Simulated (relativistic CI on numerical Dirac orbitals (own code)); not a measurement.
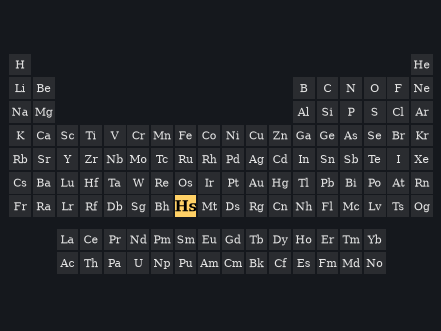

*The place of hassium in the periodic table.*

**Run report: Hs³⁺, relativistic CI calculation**

System: Hs³⁺.
Method: Dirac-Coulomb-Breit CI, KLI orbitals optimised for each configuration, model QED (radiative potential, 1s self-energy scaled to tabulated hydrogen-like ionisation energies), numerical settings as typed (relativistic CI on numerical Dirac orbitals, in-house).

**The input**
```
atom Hs  Z=108  charge=3  electrons=105
nucleus A=269  rms_radius_fm=5.9666
hamiltonian dirac-coulomb  breit=on  qed=on  c_scale=1
orbitals kli  potential=per-configuration
slater_scale 1
correlation none
mixing on
grid step=0.0125 r_max=80.9
scf mixing=0.4 start=green max_iterations=1 tolerance=2e-08 node_fill=0.05
configurations
  [Rn] 5f14 6d4 7s
end
```

The run was one of a batch that the task file lists, launched with:
```bash
python <driver script> task.json out
```

The program writes its results to a structured record and prints no log; tables and figures of this report are taken from that record.

**What the run reported**

```
quantity                      value
 outcome              not converged
hardware  1 CPU thread, shared host
```

**Diagnosis**

This input holds a deliberate fault: iterations. The run did not meet its convergence test, so its last values are not results. To bear in mind: SCF of 1s2 2s2 2p6 3s2 3p6 3d10 4s2 4p6 4d10 4f14 5s2 5p6 5d10 5f14 6s2 6p6 6d4 7s did not converge.
